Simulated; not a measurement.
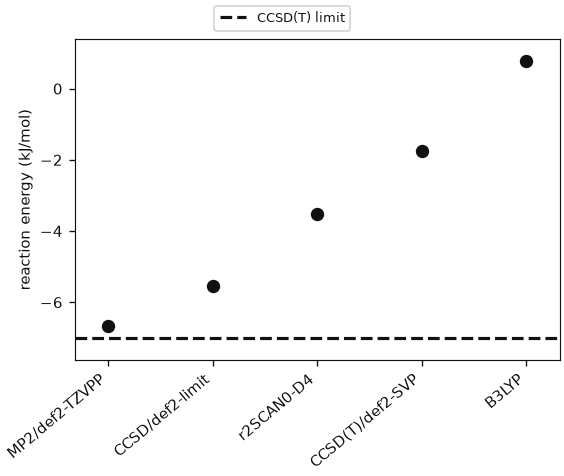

Electronic reaction energy of Si₂H₆SO (O[SiH]([SiH3])S) + H₂Te ([TeH2]) → Si₂H₆TeO (O[SiH]([SiH3])[TeH]) + H₂S (S) (SMILES in brackets) at several levels (functionals in def2-TZVPP unless a basis is named), isolated molecules at PBE0-D4 triple-zeta geometries, minima by their frequencies, no zero-point or thermal terms. The line is frozen-core CCSD(T) at the basis limit (MP2 extrapolated from triple and quadruple zeta, plus CCSD(T) less MP2 in a smaller set). No dispersion term is added to B3LYP. The distance of MP2/def2-TZVPP and CCSD(T)/def2-SVP to the limit includes basis error. Core potentials past Kr. The limit lies 5.2 kJ/mol from CCSD(T)/def2-TZVPP, so the line itself is uncertain by a part of that.

Question: What do zero-point energy and temperature add?

Answer: Zero-point change 2.4 kJ/mol; at 298.15 K and 1 bar the CCSD(T) limit plus thermal terms gives an enthalpy of reaction of −3.6 and a free energy of −3.5 kJ/mol (harmonic PBE0-D4 modes, ideal gas).

Question: Give the values.

Answer:
| level | kJ/mol | less CCSD(T) limit |
| --- | --- | --- |
| MP2/def2-TZVPP | −6.7 | 0.3 |
| CCSD/def2-limit | −5.5 | 1.5 |
| r2SCAN0-D4 | −3.5 | 3.5 |
| CCSD(T)/def2-SVP | −1.8 | 5.3 |
| B3LYP | 0.8 | 7.8 |
| CCSD(T) limit | −7.0 | 0.0 |

Known limits of this run: outer-core shells are correlated without core-valence functions, which makes the correlated values less sure; spin-orbit coupling is left out, and with Te it can shift these values.
